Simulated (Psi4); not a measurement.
## Energy and gradient calculation, with input and output: SiHOF₃

System: SiHOF₃.
Method: HF/def2-TZVPP, RHF (Psi4 1.11).

The geometry comes from this level: PBE0-D4/def2-TZVP.

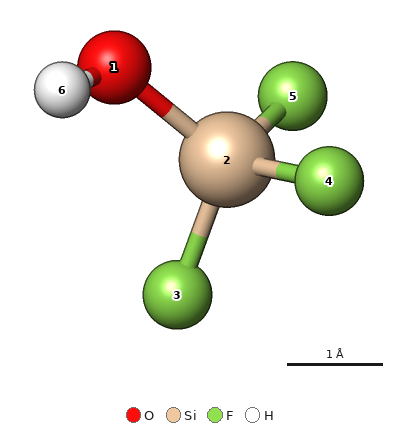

The structure (ball-and-stick view, seen at a tilt; atoms are numbered from 1 in the order of the input). Bond lengths as drawn: F–Si 1.56 to 1.57 Å, H–O 0.96 Å and O–Si 1.60 Å.

Input file (job.inp)
```
memory 1600 MB

molecule {
  0 1
  O     -0.219800     0.531700     1.122400
  Si     0.217900    -0.093400    -0.288700
  F     -0.639100     0.464300    -1.482900
  F      0.075600    -1.658700    -0.320700
  F      1.718500     0.281100    -0.527400
  H     -1.111000     0.410900     1.451000
  symmetry c1
}

set basis def2-TZVPP
set scf_type df
set soscf true

E, wfn = gradient("scf", return_wfn=True)
```

Launched with:
```bash
psi4 -n 1 job.inp job.out
```

What the program printed
```
Psi4 1.11 release

gradient() will perform analytic gradient computation.

   => Loading Basis Set <=

    Name: DEF2-TZVPP
    Role: ORBITAL
    Keyword: BASIS

         ---------------------------------------------------------
                                   SCF
                              RHF Reference
                        1 Threads,   1525 MiB Core
         ---------------------------------------------------------

  ==> Geometry <==

    Molecular point group: c1
    Full point group: C1

    Geometry (in Angstrom), charge = 0, multiplicity = 1:

       Center              X                  Y                   Z               Mass
    ------------   -----------------  -----------------  -----------------  -----------------
         O           -0.449307042258     0.640017613185     1.445491055068    15.994914619570
         SI          -0.011607042258     0.014917613185     0.034391055068    27.976926534650
         F           -0.868607042258     0.572617613185    -1.159808944932    18.998403162730
         F           -0.153907042258    -1.550382386815     0.002391055068    18.998403162730
         F            1.488992957742     0.389417613185    -0.204308944932    18.998403162730
         H           -1.340507042258     0.519217613185     1.774091055068     1.007825032230

  Running in c1 symmetry.

  Rotational constants: A =      0.13794  B =      0.13506  C =      0.13376 [cm^-1]
  Rotational constants: A =   4135.41368  B =   4048.88243  C =   4009.89047 [MHz]
  Nuclear repulsion =  271.040296606161803

  Charge       = 0
  Multiplicity = 1
  Electrons    = 50
  Nalpha       = 25
  Nbeta        = 25

  ==> Algorithm <==

  SCF Algorithm Type is DF.
  DIIS enabled.
  MOM disabled.
  Fractional occupation disabled.
  Guess Type is SAD.
  Energy threshold   = 1.00e-08
  Density threshold  = 1.00e-08
  Integral threshold = 1.00e-12

  ==> Primary Basis <==

  Basis Set: DEF2-TZVPP
    Blend: DEF2-TZVPP
    Number of shells: 64
    Number of basis functions: 180
    Number of Cartesian functions: 207
    Spherical Harmonics?: true
    Max angular momentum: 3

   => Loading Basis Set <=

    Name: (DEF2-TZVPP AUX)
    Role: JKFIT
    Keyword: DF_BASIS_SCF

  ==> Integral Setup <==

  DFHelper Memory: AOs need 0.114 GiB; user supplied 1.118 GiB.
  SCF_SUBTYPE=INCORE selected. In-core MEM_DF algorithm will be used.
  Using in-core AOs.

  ==> MemDFJK: Density-Fitted J/K Matrices <==

    J tasked:                   Yes
    K tasked:                   Yes
    wK tasked:                   No
    Memory [MiB]:              1144
    Algorithm:                 Core
    Schwarz Cutoff:           1E-12
    Mask sparsity (%):       3.8765
    Fitting Condition:        1E-10

   => Auxiliary Basis Set <=

  Basis Set: (DEF2-TZVPP AUX)
    Blend: DEF2-UNIVERSAL-JKFIT
    Number of shells: 144
    Number of basis functions: 454
    Number of Cartesian functions: 547
    Spherical Harmonics?: true
    Max angular momentum: 4

  Minimum eigenvalue in the overlap matrix is 1.8124069640E-03.
  Reciprocal condition number of the overlap matrix is 3.2362932993E-04.
    Using symmetric orthogonalization.

  ==> Pre-Iterations <==

  SCF Guess: Superposition of Atomic Densities via on-the-fly atomic UHF (no occupation information).

   -------------------------
    Irrep   Nso     Nmo
   -------------------------
     A        180     180
   -------------------------
    Total     180     180
   -------------------------

  ==> Iterations <==

                           Total Energy        Delta E     RMS |[F,P]|

   @DF-RHF iter SAD:  -661.99504901765920   -6.61995e+02   0.00000e+00
   @DF-RHF iter   1:  -663.03237428314378   -1.03733e+00   3.56514e-03 ADIIS/DIIS
   @DF-RHF iter   2:  -663.12113854187646   -8.87643e-02   2.19663e-03 ADIIS/DIIS
   @DF-RHF iter   3:  -663.16362582964473   -4.24873e-02   1.51188e-04 SOSCF, nmicro=5
   @DF-RHF iter   4:  -663.16408905924266   -4.63230e-04   2.30661e-06 SOSCF, nmicro=5
   @DF-RHF iter   5:  -663.16408910982113   -5.05785e-08   3.06952e-08 SOSCF, nmicro=5
   @DF-RHF iter   6:  -663.16408910983478   -1.36424e-11   6.46291e-10 SOSCF, nmicro=conv
  Energy and wave function converged.

  ==> Post-Iterations <==

    Orbital Energies [Eh]
    ---------------------

    Doubly Occupied:

       1A    -68.899523     2A    -26.319228     3A    -26.319208
       4A    -26.317961     5A    -20.603430     6A     -6.234897
       7A     -4.344705     8A     -4.344412     9A     -4.343894
      10A     -1.644168    11A     -1.615204    12A     -1.614706
      13A     -1.393686    14A     -0.840541    15A     -0.774485
      16A     -0.756461    17A     -0.752222    18A     -0.708634
      19A     -0.703317    20A     -0.698782    21A     -0.678872
      22A     -0.674880    23A     -0.659084    24A     -0.599201
      25A     -0.568283

    Virtual:

      26A      0.111120    27A      0.184019    28A      0.195107
      29A      0.198858    30A      0.229805    31A      0.360422
      32A      0.372842    33A      0.388519    34A      0.434675
      35A      0.466649    36A      0.522059    37A      0.536834
      38A      0.559802    39A      0.582351    40A      0.620670
      41A      0.641457    42A      0.651090    43A      0.685767
      44A      0.736560    45A      0.739900    46A      0.777055
      47A      0.797493    48A      0.820007    49A      0.835333
      50A      0.892180    51A      0.921234    52A      0.925431
      53A      0.949965    54A      0.951037    55A      1.062573
      56A      1.116144    57A      1.122431    58A      1.141182
      59A      1.223140    60A      1.230141    61A      1.230967
      62A      1.240413    63A      1.259812    64A      1.363482
      65A      1.387293    66A      1.417497    67A      1.487882
      68A      1.510541    69A      1.520258    70A      1.600352
      71A      1.622324    72A      1.802503    73A      1.823096
      74A      1.853748    75A      2.056956    76A      2.095692
      77A      2.137492    78A      2.143173    79A      2.231304
      80A      2.325747    81A      2.360817    82A      2.366032
      83A      2.441770    84A      2.478772    85A      2.496463
      86A      2.777085    87A      2.814657    88A      2.823479
      89A      2.842844    90A      2.853222    91A      2.865541
      92A      2.888990    93A      2.917127    94A      2.964192
      95A      3.012194    96A      3.126159    97A      3.239128
      98A      3.488935    99A      3.523486   100A      3.646499
     101A      3.705240   102A      3.706114   103A      3.763078
     104A      3.775269   105A      3.786129   106A      3.787245
     107A      3.835766   108A      3.959438   109A      4.072669
     110A      4.142337   111A      4.169537   112A      4.192270
     113A      4.318137   114A      4.334634   115A      4.411757
     116A      4.421070   117A      4.443856   118A      4.631196
     119A      4.847087   120A      4.936351   121A      5.239400
     122A      5.389119   123A      5.471997   124A      5.588863
     125A      5.752250   126A      5.761000   127A      5.914798
     128A      6.046195   129A      6.877032   130A      6.913976
     131A      6.930440   132A      6.985966   133A      7.010188
     134A      7.019781   135A      7.106147   136A      7.149922
     137A      7.297883   138A      7.320966   139A      7.350816
     140A      7.353880   141A      7.361778   142A      7.362041
     143A      7.362735   144A      7.372979   145A      7.382382
     146A      7.388988   147A      7.406186   148A      7.426033
     149A      7.446376   150A      7.450845   151A      7.459352
     152A      7.467835   153A      7.568618   154A      7.570759
     155A      7.577049   156A      7.707453   157A      7.760347
     158A      7.918640   159A      7.933176   160A      8.026179
     161A      8.853198   162A      8.885724   163A      8.890038
     164A      8.955614   165A      8.980016   166A      9.002272
     167A      9.230715   168A      9.239232   169A      9.253960
     170A      9.275664   171A      9.327343   172A      9.352571
     173A      9.390894   174A      9.644879   175A      9.657074
     176A     12.404590   177A     45.253141   178A     58.692700
     179A     58.825903   180A     58.837028

    Final Occupation by Irrep:
              A
    DOCC [    25 ]
    NA   [    25 ]
    NB   [    25 ]

  @DF-RHF Final Energy:  -663.16408910983478

   => Energetics <=

    Nuclear Repulsion Energy =            271.0402966061618031
    One-Electron Energy =               -1463.5892038906908965
    Two-Electron Energy =                 529.3848181746943737
    Total Energy =                       -663.1640891098347765

Computation Completed

Properties will be evaluated at   0.000000,   0.000000,   0.000000 [a0]

Properties computed using the SCF density matrix

 Multipole Moments:

 ------------------------------------------------------------------------------------
     Multipole            Electronic (a.u.)      Nuclear  (a.u.)        Total (a.u.)
 ------------------------------------------------------------------------------------

 L = 1.  Multiply by 2.5417464519 to convert [e a0] to [Debye]
 Dipole X            :          0.9696617           -1.6991512           -0.7294896
 Dipole Y            :         -1.0108848            1.0451710            0.0342862
 Dipole Z            :         -2.4432110            2.9554424            0.5122314
 Magnitude           :                                                    0.8920267

 ------------------------------------------------------------------------------------

	total time  =          3 seconds =       0.05 minutes

         ------------------------------------------------------------
                                   SCF GRAD
         ------------------------------------------------------------

  ==> Geometry <==

    Molecular point group: c1
    Full point group: C1

    Geometry (in Angstrom), charge = 0, multiplicity = 1:

       Center              X                  Y                   Z               Mass
    ------------   -----------------  -----------------  -----------------  -----------------
         O           -0.449307042258     0.640017613185     1.445491055068    15.994914619570
         SI          -0.011607042258     0.014917613185     0.034391055068    27.976926534650
         F           -0.868607042258     0.572617613185    -1.159808944932    18.998403162730
         F           -0.153907042258    -1.550382386815     0.002391055068    18.998403162730
         F            1.488992957742     0.389417613185    -0.204308944932    18.998403162730
         H           -1.340507042258     0.519217613185     1.774091055068     1.007825032230

  Nuclear repulsion =  271.040296606161803

  ==> Basis Set <==

  Basis Set: DEF2-TZVPP
    Blend: DEF2-TZVPP
    Number of shells: 64
    Number of basis functions: 180
    Number of Cartesian functions: 207
    Spherical Harmonics?: true
    Max angular momentum: 3

  ==> DFJKGrad: Density-Fitted SCF Gradients <==

    Gradient:                    1
    J tasked:                  Yes
    K tasked:                  Yes
    wK tasked:                  No
    Integrals threads:           1
    Memory [MiB]:             1144
    Schwarz Cutoff:          1E-12
    Fitting Condition:       1E-10

   => Auxiliary Basis Set <=

  Basis Set: (DEF2-TZVPP AUX)
    Blend: DEF2-UNIVERSAL-JKFIT
    Number of shells: 144
    Number of basis functions: 454
    Number of Cartesian functions: 547
    Spherical Harmonics?: true
    Max angular momentum: 4

  -Total Gradient:
     Atom            X                  Y                   Z
    ------   -----------------  -----------------  -----------------
       1        0.017264573764     0.009168444850     0.006102312130
       2       -0.004237717243     0.001243823118     0.004937854009
       3       -0.010297785081     0.007014256502    -0.014740888640
       4       -0.001453338509    -0.019204612440    -0.000366434191
       5        0.017795850873     0.004956705132    -0.001883654759
       6       -0.019071583803    -0.003178617160     0.005950811452

	total time  =          1 seconds =       0.02 minutes

    Psi4 run time: 0:00:03.82
```

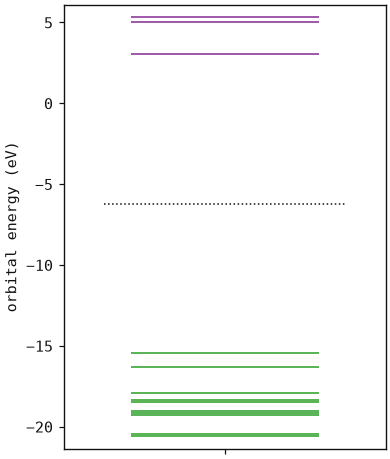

Orbital energies near the frontier; the dotted line parts filled from empty levels, and levels within 0.02 eV of each other stand side by side. Highest filled −15.46 eV, lowest empty 3.02 eV, 18.48 eV apart.

Results in brief

| quantity | value |
| --- | --- |
| outcome | converged |
| total energy | −663.164089 hartree |
| basis functions | 180 |
| largest force | 1.053 eV/Å |
| HOMO | −15.46 eV |
| LUMO | 3.02 eV |
| dipole moment | 2.27 D |
| hardware | 1 thread of Intel Xeon (Granite Rapids), 16 GiB of memory available, shared host |
| wall time | 4.8 s |
| peak memory | 0.35 GiB |
